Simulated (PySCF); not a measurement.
C4H16BNSi (SMILES CC[Si](C)(C)[BH2-][NH3+])

Input

```
{"job": {"kind": "nmr", "xc": "PBE0", "basis": "pcSseg-1"}, "charge": 0, "multiplicity": 1}
C     -0.474298     2.217222     0.927287
C     -0.774910     1.315713    -0.262760
Si    -0.318582    -0.543899     0.054183
C     -1.564802    -1.173634     1.368741
C     -0.881912    -1.365844    -1.600022
B      1.622011    -0.776979     0.425128
N      2.408120     0.039746    -0.779694
H      0.577999     2.166390     1.201301
H     -1.053813     1.902104     1.790810
H     -0.722587     3.257867     0.714685
H     -0.239198     1.695810    -1.139096
H     -1.834414     1.403353    -0.505753
H     -1.366553    -0.727495     2.338679
H     -2.595075    -0.949409     1.105111
H     -1.482137    -2.249831     1.488852
H     -1.948426    -1.249599    -1.766802
H     -0.376761    -0.942325    -2.465900
H     -0.669373    -2.430422    -1.590196
H      2.017488    -1.899223     0.340320
H      2.005319    -0.274158     1.437077
H      3.412007    -0.013079    -0.644285
H      2.101949     1.006425    -0.761998
H      2.153194    -0.381749    -1.665590
```

Run with:

```sh
OMP_NUM_THREADS=1 python probes_run.py task.json out
```

Geometry: GFN2-xTB.

Theory: PySCF 2.14.0, PBE0/pcSseg-1, SCF density, gas phase, non-relativistic.

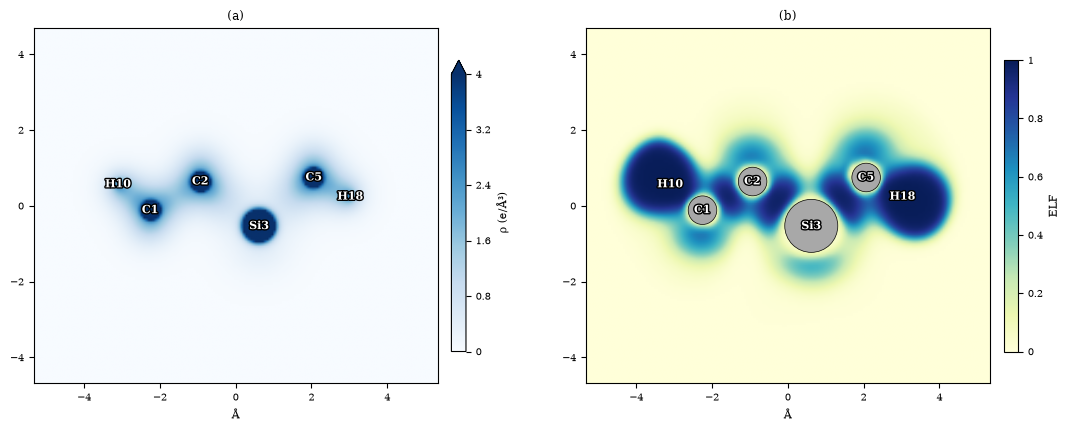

Figure 1. (a) total electron density; (b) ELF on the plane of atoms C2, C1 and H10. Grey discs cover the atomic cores in the ELF map.

Describe what can be read from this map.

The section cuts through C, Si and H sites. C–C (1.52 Å): the density is about 1.6 e/Å³ at the midpoint; the ELF peaks at about 0.95 between the atoms (a covalent bond). C–Si (1.94 Å): the density is about 0.86 e/Å³ at the midpoint; the ELF peaks at about 0.95 between the atoms; a covalent bond. C–H (1.09 Å): the density is about 1.9 e/Å³ at the midpoint; the ELF climbs to about 1 towards the hydrogen, as it does in any bond to H: an ordinary covalent bond to hydrogen.

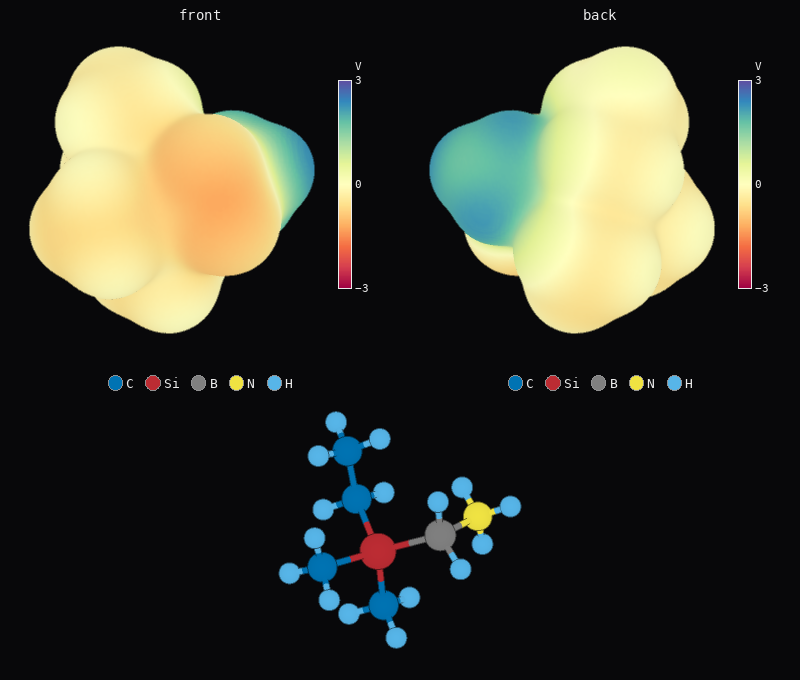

Figure 2. The molecular electrostatic potential painted on the density surface at 0.001 e/bohr³, seen from the front and from behind; red is negative and blue positive. The bare structure is drawn below in the same view.

Where is the surface potential most negative and most positive?

The most negative region (about −1.2 V) lies over H19, the most positive (about +2.3 V) over H21.

The PBE0/pcSseg-1 NMR shielding run behind this (23 atoms in its input) took 86 s of wall time on one thread of Arm Neoverse N1, with a peak memory of 0.93 GiB. The host was shared with other jobs.
